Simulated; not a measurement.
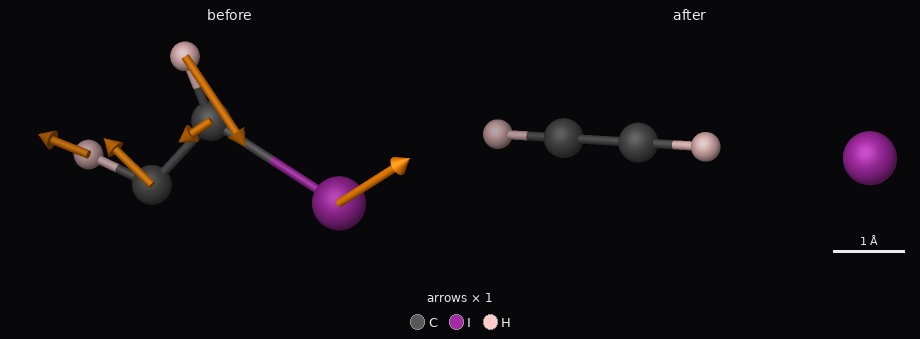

The structure of C$_{2}$H$_{2}$I (charge −1) before (left) and after (right) a relaxation, at one scale. The orange arrows give the displacements, at their true length.

A ball-and-stick model, seen at a tilt.

Theory: RKS PBE-D4/def2-SVPD. Settings: force threshold 0.03 eV/Å; at most 250 steps.

Summarise the run.

Over 14 geometry steps the energy falls by 2.125 eV. The largest force component goes from 3.1 to 0.0083 eV/Å. The atom that moves furthest after the best rigid fit is an H atom (1.54 Å). Largest moves by element: H 1.54 Å, I 1.44 Å, C 0.99 Å. Among the contacts that change: C–I 3.018 → 5.014 Å, C–I 2.335 → 3.791 Å, C–C 1.336 → 1.223 Å, C–H 1.060 → 1.103 Å. Bonds break, among them: C–I (2.33 → 3.79 Å). Among the angles between lasting bonds that change: C–C–H 114.4° → 180.0°, C–C–H 120.7° → 179.9°.

Cost: the run behind this (5 atoms in its input) took 8 s (wall time) on 2 threads of AMD EPYC 9R45. Command: `dft run in.yaml --threads 2 --pin off --events-out ev --progress --plain --max-ram 4352MiB`. The host was shared with other jobs. The program was a development build.
